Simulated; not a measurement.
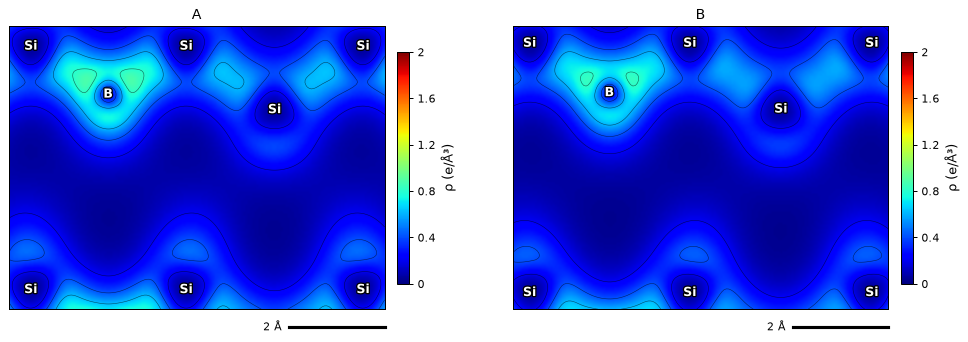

Si3B. The valence electron density of two cells that differ in size and shape, on the (100) plane of each (indices in the axes of the calculation cell), at one length scale and on one colour scale; one has 14.2 and the other 15.7 Å³ an atom.

These are results of an electronic-structure code, DFT PBE, scalar-relativistic, plane waves, PAW, not measurements.

Core electrons are frozen (PAW), and the valence fields are smoothed inside the atomic spheres.

> Which is the denser cell? Describe the effect of the change.

Panel A is the smaller cell, by 9 % in volume. From the larger cell to the smaller, the shortest Si–Si contact goes from 2.36 to 2.28 Å, and the density at its midpoint from 0.57 to 0.63 e/Å³; Si–B goes from 1.98 to 1.92 Å, and the density at its midpoint from 0.72 to 0.77 e/Å³; the pressure goes from 3.4 to 17 GPa.

Run times: of two timed runs behind this (PBE fixed-volume relaxation; inputs of 8 atoms), the shorter needed 44 s of wall time and the longer 51 s, on one thread of Arm Neoverse V2. The hosts were shared with other jobs. The program was a development build.
